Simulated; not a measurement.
**C₂H₉AlO: geometry relaxation**

The run: geometry relaxation of C₂H₉AlO. Method and program: RKS BHLYP-D4/def2-SVP.

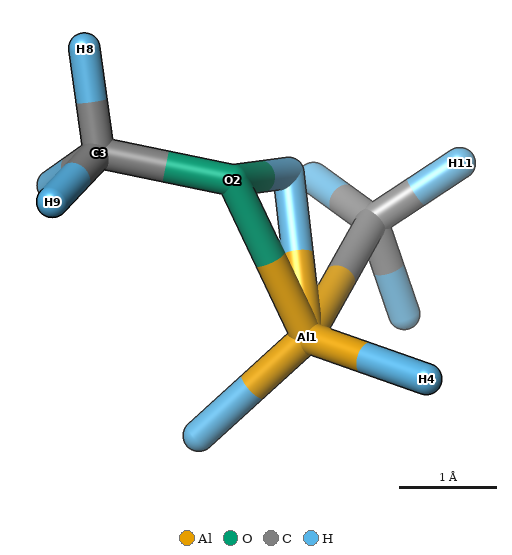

**Figure 1.** The structure as given in the input (stick view, seen at a tilt; atoms are numbered from 1 in the order of the input). Sticks mark near contacts.

**Input**
```yaml
crystal:
  periodic: [false, false, false]
  atoms:
    - {symbol: Al, position_ang: [-0.942571, -0.281012, 0.876731]}
    - {symbol: O, position_ang: [0.531904, 0.780087, 0.461761]}
    - {symbol: C, position_ang: [0.529525, 1.867576, -0.443184]}
    - {symbol: H, position_ang: [-1.025415, -0.701404, 2.400839]}
    - {symbol: H, position_ang: [-2.210090, 0.175417, 0.033369]}
    - {symbol: H, position_ang: [0.617918, -0.319630, -0.009956]}
    - {symbol: C, position_ang: [0.204237, -1.712166, -0.205149]}
    - {symbol: H, position_ang: [1.558449, 2.153258, -0.671030]}
    - {symbol: H, position_ang: [0.020686, 2.719625, 0.012602]}
    - {symbol: H, position_ang: [0.011387, 1.614954, -1.374605]}
    - {symbol: H, position_ang: [0.981176, -2.264008, 0.326649]}
    - {symbol: H, position_ang: [-0.709403, -2.325610, -0.133132]}
    - {symbol: H, position_ang: [0.432197, -1.707188, -1.274894]}
basis:
  gaussian: {orbitals: def2-SVP}
hamiltonian: {xc: {name: BHLYP}, dispersion: d4}
relax: {f_tol: 0.03, max_steps: 60, escape_saddle: true}
```

Hardware: 4 threads of Arm Neoverse N1, 23 GiB of memory available, shared host.

Command:
```bash
dft run in.yaml --threads 4 --pin off --events-out ev --progress --plain --max-ram 9574MiB
```

**What the program printed**
```
Error: invalid value for `relax.escape_saddle`: a Gaussian basis doesn't support `true`; leave it out, and run phonons on the result
```

**What the run reported**

| quantity | value |
| --- | --- |
| outcome | refused by the program |

The program refused the input: “invalid value for `relax.escape_saddle`: a Gaussian basis doesn't support `true`; leave it out, and run phonons on the result”

Cost: the BHLYP-D4/def2-SVP relaxation behind this (13 atoms in its input) lasted 0.05 s of wall time on 4 threads of Arm Neoverse N1. The machine was shared, so the time is rough. The program was a development build.
